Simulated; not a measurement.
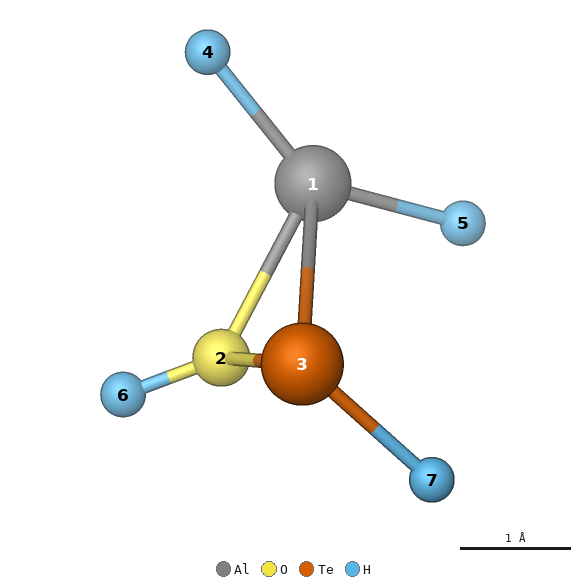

Orthographic view. Distant atoms are faded towards the background colour. Charge +1, singlet. Computed geometry: PBE0-D4/def2-TZVP optimisation. No frequency run is at hand to confirm it as a minimum.

Give the geometry as a Z-matrix, atoms in numerical order, with these reference atoms: 2 to 1; 3 to 2, 1; 4 to 1, 2, 3; 5 to 1, 4, 2; 6 to 2, 1, 5; 7 to 3, 2, 6.

```
Al 
O    1   1.874
Te   2   2.050   1    96.9
H    1   1.561   2   109.5   3   -93.3
H    1   1.559   4   142.2   2   172.8
H    2   0.967   1   132.6   5  -132.7
H    3   1.661   2    90.3   6   116.6
```

Time and hardware: the PBE0-D4/def2-TZVP run behind this (7 atoms in its input) took 10 s of wall time on 2 threads of AMD EPYC 9R45. The host was shared with other jobs. The program was a development build.
